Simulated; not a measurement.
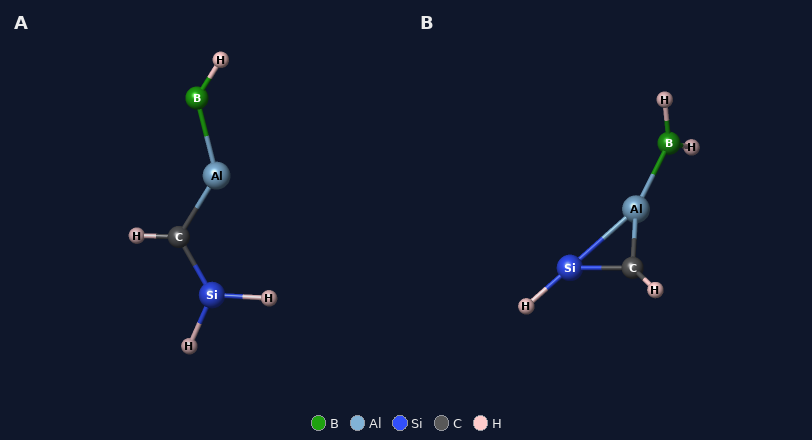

2 stationary structures of one formula. Geometries: PBE0-D4/def2-TZVP. Electronic energies: r2SCAN-D4/def2-TZVPP, without zero-point energy. No frequency run is at hand to confirm each as a minimum. Each is one conformer, not always the lowest.

**Rank them by energy, lowest first.**

B is lowest (Cs); A lies 40.6 kcal/mol above it (Cs).

Give E(B) − E(A) in kcal/mol at these levels too: ωB97M-V/def2-TZVPP; r2SCAN-D4/def2-TZVPP; B3LYP-D4/def2-TZVPP; PBE0-D4/def2-TZVP; PBE-D4/def2-TZVPP; PBE0-D4/def2-TZVPP; RHF-CCSD(T) (frozen core)/def2-TZVPP.

```json
{"level": "ωB97M-V/def2-TZVPP", "E(B) − E(A) (kcal/mol)": "−40.0"}
{"level": "r2SCAN-D4/def2-TZVPP", "E(B) − E(A) (kcal/mol)": "−40.6"}
{"level": "B3LYP-D4/def2-TZVPP", "E(B) − E(A) (kcal/mol)": "−35.7"}
{"level": "PBE0-D4/def2-TZVP", "E(B) − E(A) (kcal/mol)": "−40.8"}
{"level": "PBE-D4/def2-TZVPP", "E(B) − E(A) (kcal/mol)": "−38.5"}
{"level": "PBE0-D4/def2-TZVPP", "E(B) − E(A) (kcal/mol)": "−40.8"}
{"level": "RHF-CCSD(T) (frozen core)/def2-TZVPP", "E(B) − E(A) (kcal/mol)": "−34.2"}
```

Time and hardware: 14 timed runs behind this (inputs of 8 atoms) took 2.3 to 49 s of wall time each (median 5 s), on 2 threads of Arm Neoverse V1. For example: PBE-D4/def2-TZVPP (2 runs), 2.3 to 2.9 s each; CCSD(T)/def2-TZVPP (2 runs), 42 to 49 s each. This isn't a like-for-like benchmark. The hosts were shared, so the times are rough. The program was a development build.
